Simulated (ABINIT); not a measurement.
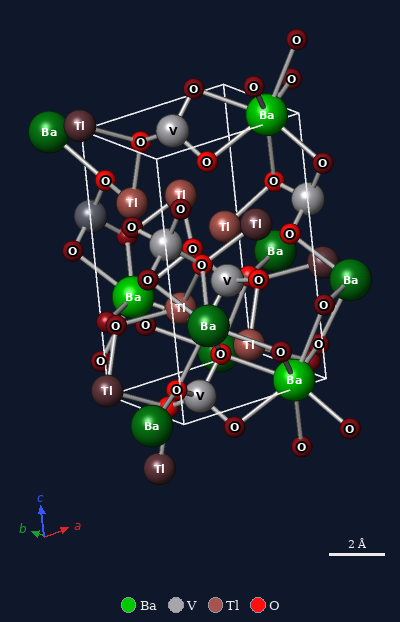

Figure 1. The input geometry (ball-and-stick view of the cell of the calculation, seen slightly off an axis; neighbours outside the cell are drawn fainter). An atom can appear more than once, as a periodic image.

## Run report: Ba2Tl5V3O12, fields calculation (part 1 of 4)

- system: Ba2Tl5V3O12 (P1, 22 atoms in the cell)
- method: Kohn-Sham DFT of a periodic cell, PBE, unnamed-code PAW PBE generated set soft_1, frozen core, spin-polarised (ABINIT 10.8.3)

The structure was built on a prototype by a generator; it need not be a known phase.

Log
```
.Version 10.8.3 of ABINIT
 Symmetries : space group P1 (#  1); Bravais aP (primitive triclinic)
================================================================================
 Values of the parameters that define the memory need of the present run
     intxc =       0    ionmov =       0      iscf =      17    lmnmax =      33
     lnmax =       9     mgfft =      72  mpssoang =       4    mqgrid =    4422
     natom =      22  nloc_mem =       2    nspden =       2   nspinor =       1
    nsppol =       2      nsym =       1    n1xccc =       1    ntypat =       4
    occopt =       3   xclevel =       2
       mpw =        5280          nfft =      221184          nkpt =           8
Pmy_natom=         6
 PAW method is used; the additional fine FFT grid is defined by:
   mgfftf=        96    nfftf =    622080
================================================================================
================================================================================

--------------------------------------------------------------------------------
------------- Echo of variables that govern the present computation ------------
--------------------------------------------------------------------------------
 -outvars: echo values of preprocessed input variables --------
            acell      1.2572224005E+01  1.6705737051E+01  1.8693567383E+01 Bohr
              amu      1.37327000E+02  5.09415000E+01  2.04383300E+02
                       1.59994000E+01
          chkprim           0
      chksymtnons           0
             ecut      1.60000000E+01 Hartree
           enunit           2
              ixc          11
         kptrlatt        2    0    0      0    2    0      0    0    2
          kptrlen      2.51444480E+01
            natom          22
            nband         120
            ngfft          48      64      72
          ngfftdg          72      90      96
             nkpt           8
           nspden           2
           nsppol           2
            nstep         100
             nsym           1
           ntypat           4
           occopt           3
        pawecutdg      3.20000000E+01 Hartree
          pawovlp     -1.0000000000E+00
         pawxcdev           0
        prtebands           0
           prteig           0
           prtpot           1
         prtvclmb           1
           prtvha           1
            prtwf           0
            rprim      9.9996776920E-01  7.4343135000E-03  3.0317449000E-03
                       3.2359778630E-01  9.4619463330E-01  4.3437460000E-04
                       2.7120229380E-01  2.4962673050E-01  9.2958905510E-01
          spgroup           1
           spinat      0.0000000000E+00  0.0000000000E+00  0.0000000000E+00
                       0.0000000000E+00  0.0000000000E+00  0.0000000000E+00
                       0.0000000000E+00  0.0000000000E+00  2.0000000000E+00
                       0.0000000000E+00  0.0000000000E+00  2.0000000000E+00
                       0.0000000000E+00  0.0000000000E+00  2.0000000000E+00
                       0.0000000000E+00  0.0000000000E+00  0.0000000000E+00
                       0.0000000000E+00  0.0000000000E+00  0.0000000000E+00
                       0.0000000000E+00  0.0000000000E+00  0.0000000000E+00
                       0.0000000000E+00  0.0000000000E+00  0.0000000000E+00
                       0.0000000000E+00  0.0000000000E+00  0.0000000000E+00
                       0.0000000000E+00  0.0000000000E+00  0.0000000000E+00
                       0.0000000000E+00  0.0000000000E+00  0.0000000000E+00
                       0.0000000000E+00  0.0000000000E+00  0.0000000000E+00
                       0.0000000000E+00  0.0000000000E+00  0.0000000000E+00
                       0.0000000000E+00  0.0000000000E+00  0.0000000000E+00
                       0.0000000000E+00  0.0000000000E+00  0.0000000000E+00
                       0.0000000000E+00  0.0000000000E+00  0.0000000000E+00
                       0.0000000000E+00  0.0000000000E+00  0.0000000000E+00
                       0.0000000000E+00  0.0000000000E+00  0.0000000000E+00
                       0.0000000000E+00  0.0000000000E+00  0.0000000000E+00
                       0.0000000000E+00  0.0000000000E+00  0.0000000000E+00
                       0.0000000000E+00  0.0000000000E+00  0.0000000000E+00
           tolsym      1.00000000E-06
           tolvrs      1.00000000E-09
           tsmear      1.83746611E-03 Hartree
            typat      1  1  2  2  2  3  3  3  3  3  4  4  4  4  4  4  4  4  4  4
                       4  4
           useylm           1
           xangst      5.5442409172E+00  4.8589200402E-01  2.2459006992E-01
                       5.0453361096E+00  8.8099072016E+00  3.1355691600E+00
                       7.8851331976E+00  6.7879584942E+00  3.1058499002E+00
                       2.5746832640E+00  2.3173887536E+00  3.0281914115E-01
                       2.2646478352E+00  2.2780691703E+00  6.0800200455E+00
                       3.7844514118E+00  4.2100877476E+00  3.2254682768E+00
                       6.5447643658E+00  4.4408515273E+00  5.5814984625E+00
                       8.1264251690E+00  9.0455783478E+00  6.1615278154E+00
                       6.6929652414E+00  4.4787192820E+00  1.0880582071E+00
                       4.6212094308E+00  7.2112906084E+00  6.8375374660E+00
                       3.6229435791E+00  2.1646308109E+00  4.9878731266E+00
                       8.0187927142E+00  5.0380985202E+00  3.1811487384E+00
                       3.7266481397E+00  2.1570665057E+00  1.5981037825E+00
                       7.5372327790E+00  1.8755229689E+00  5.1645914032E+00
                       4.9576415365E+00  6.4604519136E+00  9.0991141927E+00
                       7.0473840360E+00  7.3888612364E+00  4.4932502091E+00
                       8.6869801194E+00  3.8847612618E+00  6.7561515315E+00
                       6.8903963857E+00  7.1926498747E+00  1.7495187135E+00
                       1.1117201662E+00  1.6297917717E+00  9.3639866460E-01
                       5.2975351659E+00  9.5590003865E+00  7.4267847542E+00
                       5.9073972198E+00  3.9074150498E+00  8.2110434664E+00
                       9.3999043853E+00  7.5353118801E+00  2.8600759179E+00
            xcart      1.0477096910E+01  9.1820281437E-01  4.2441372275E-01
                       9.5343034603E+00  1.6648311806E+01  5.9253669613E+00
                       1.4900742210E+01  1.2827382508E+01  5.8692056995E+00
                       4.8654462299E+00  4.3792300715E+00  5.7224524246E-01
                       4.2795641802E+00  4.3049268278E+00  1.1489572726E+01
                       7.1515767051E+00  7.9559128089E+00  6.0952516709E+00
                       1.2367812210E+01  8.3919931525E+00  1.0547503466E+01
                       1.5356717952E+01  1.7093665728E+01  1.1643600088E+01
                       1.2647871276E+01  8.4635528379E+00  2.0561320206E+00
                       8.7328201947E+00  1.3627364264E+01  1.2921073186E+01
                       6.8463711340E+00  4.0905593964E+00  9.4257141601E+00
                       1.5153322090E+01  9.5206263984E+00  6.0114998814E+00
                       7.0423443517E+00  4.0762649311E+00  3.0199784698E+00
                       1.4243305699E+01  3.5442247540E+00  9.7596633042E+00
                       9.3685847343E+00  1.2208484766E+01  1.7194833813E+01
                       1.3317625732E+01  1.3962924119E+01  8.4910123105E+00
                       1.6416013287E+01  7.3411348494E+00  1.2767276060E+01
                       1.3020962068E+01  1.3592138383E+01  3.3061112207E+00
                       2.1008466427E+00  3.0798600908E+00  1.7695370208E+00
                       1.0010890606E+01  1.8063892768E+01  1.4034589182E+01
                       1.1163362862E+01  7.3839443043E+00  1.5516623360E+01
                       1.7763244898E+01  1.4239675727E+01  5.4047601841E+00
             xred      8.0419000000E-01  4.6650000000E-02  2.2640000000E-02
                       2.1205000000E-01  9.5157000000E-01  3.4012000000E-01
                       7.4540000000E-01  7.0796000000E-01  3.3582000000E-01
                       2.5963000000E-01  2.6599000000E-01  3.2250000000E-02
                       4.0740000000E-02  7.6950000000E-02  6.6106000000E-01
                       2.5636000000E-01  3.9847000000E-01  3.5003000000E-01
                       5.8966000000E-01  3.4866000000E-01  6.0553000000E-01
                       5.7327000000E-01  8.8069000000E-01  6.6842000000E-01
                       7.4552000000E-01  4.9664000000E-01  1.1648000000E-01
                       1.1891000000E-01  6.4206000000E-01  7.4303000000E-01
                       2.8433000000E-01  9.7170000000E-02  5.4175000000E-01
                       8.5350000000E-01  4.9575000000E-01  3.4386000000E-01
                       4.0255000000E-01  2.0448000000E-01  1.7282000000E-01
                       8.8414000000E-01  5.3770000000E-02  5.5967000000E-01
                       1.4017000000E-01  4.7956000000E-01  9.8899000000E-01
                       5.4627000000E-01  7.3631000000E-01  4.8712000000E-01
                       9.0594000000E-01  2.4279000000E-01  7.3262000000E-01
                       6.1543000000E-01  8.0058000000E-01  1.8857000000E-01
                       5.5380000000E-02  1.6451000000E-01  1.0164000000E-01
                       8.2090000000E-02  9.0404000000E-01  8.0708000000E-01
                       4.4178000000E-01  2.0123000000E-01  8.9187000000E-01
                       9.4269000000E-01  8.0417000000E-01  3.0862000000E-01
            znucl       56.00000   23.00000   81.00000    8.00000

================================================================================

 chkinp: Checking input parameters for consistency.

================================================================================
== DATASET  1 ==================================================================

--- !DatasetInfo
iteration_state: {dtset: 1, }
dimensions: {natom: 22, nkpt: 8, mband: 120, nsppol: 2, nspinor: 1, nspden: 2, mpw: 5280, }
cutoff_energies: {ecut:  16.0, pawecutdg:  32.0, }
electrons: {nelect:   1.96000000E+02, charge:   0.00000000E+00, occopt:   3.00000000E+00, tsmear:   1.83746611E-03, }
meta: {optdriver: 0, ionmov: 0, optcell: 0, iscf: 17, paral_kgb: 0, }
...

 Exchange-correlation functional for the present dataset will be:
  GGA: Perdew-Burke-Ernzerhof functional - ixc=11
  J.P.Perdew, K.Burke, M.Ernzerhof, PRL 77, 3865 (1996)

 Real(R)+Recip(G) space primitive vectors, cartesian coordinates (Bohr,Bohr^-1):
 R(1)= 12.5718188  0.0934659  0.0381158  G(1)=  0.0797942 -0.0272822 -0.0159533
 R(2)=  5.4059395 15.8068787  0.0072565  G(2)= -0.0004202  0.0634151 -0.0169065
 R(3)=  5.0697384  4.6664141 17.3773356  G(3)= -0.0001748  0.0000334  0.0575883
 Unit cell volume ucvol=  3.4419498E+03 bohr^3
 Angles (23,13,12)=  7.10732114E+01  7.39862739E+01  7.06934077E+01 degrees

 Coarse grid specifications (used for wave-functions):

 getcut: wavevector=  0.0000  0.0000  0.0000  ngfft=  48  64  72
         ecut(hartree)=     16.000   => boxcut(ratio)=   2.12058

 Fine grid specifications (used for densities):

 getcut: wavevector=  0.0000  0.0000  0.0000  ngfft=  72  90  96
         ecut(hartree)=     32.000   => boxcut(ratio)=   2.01670

--- Pseudopotential description ------------------------------------------------
- pspini: atom type   1  psp file is ./Ba.GGA_PBE-dft_soft_1.xml
 Pseudopotential format is: paw10
 basis_size (lnmax)=  9 (lmn_size= 33), orbitals=   0   0   0   1   1   2   2   3   3
 Spheres core radius: rc_sph= 2.63805767
 Shapefunction is NUMERIC type: directly read from atomic data file
 Radius for shape functions =  2.63805767
 Compensation charge density is not taken into account in XC energy/potential

- pspini: atom type   2  psp file is ./V.GGA_PBE-dft_soft_1.xml
 Pseudopotential format is: paw10
 basis_size (lnmax)=  9 (lmn_size= 31), orbitals=   0   0   0   1   1   2   2   2   3
 Spheres core radius: rc_sph= 2.63805767
 Shapefunction is NUMERIC type: directly read from atomic data file
 Radius for shape functions =  2.63805767
 Compensation charge density is not taken into account in XC energy/potential

- pspini: atom type   3  psp file is ./Tl.GGA_PBE-dft_soft_1.xml
 Pseudopotential format is: paw10
 basis_size (lnmax)=  7 (lmn_size= 25), orbitals=   0   0   1   1   2   2   3
 Spheres core radius: rc_sph= 2.63805767
 Shapefunction is NUMERIC type: directly read from atomic data file
 Radius for shape functions =  2.63805767
 Compensation charge density is not taken into account in XC energy/potential

- pspini: atom type   4  psp file is ./O.GGA_PBE-dft_soft_1.xml
 Pseudopotential format is: paw10
 basis_size (lnmax)=  5 (lmn_size= 13), orbitals=   0   0   1   1   2
 Spheres core radius: rc_sph= 1.79523982
 Shapefunction is NUMERIC type: directly read from atomic data file
 Radius for shape functions =  1.79523982
 Compensation charge density is not taken into account in XC energy/potential

   8.08265792E+04                                ecore*ucvol(ha*bohr**3)
--------------------------------------------------------------------------------

================================================================================

--- !BeginCycle
iteration_state: {dtset: 1, }
solver: {iscf: 17, nstep: 100, nline: 4, wfoptalg: 10, }
tolerances: {tolvrs: 1.00E-09, }
...
```

Cost: the ABINIT run behind this (22 atoms in its input) took 15 min (wall time) on 4 MPI ranks of Intel Xeon 6975P-C (Granite Rapids). Launch command: `mpirun --bind-to none -np 4 abinit run.abi > log 2>&1`. The host was shared with other jobs.
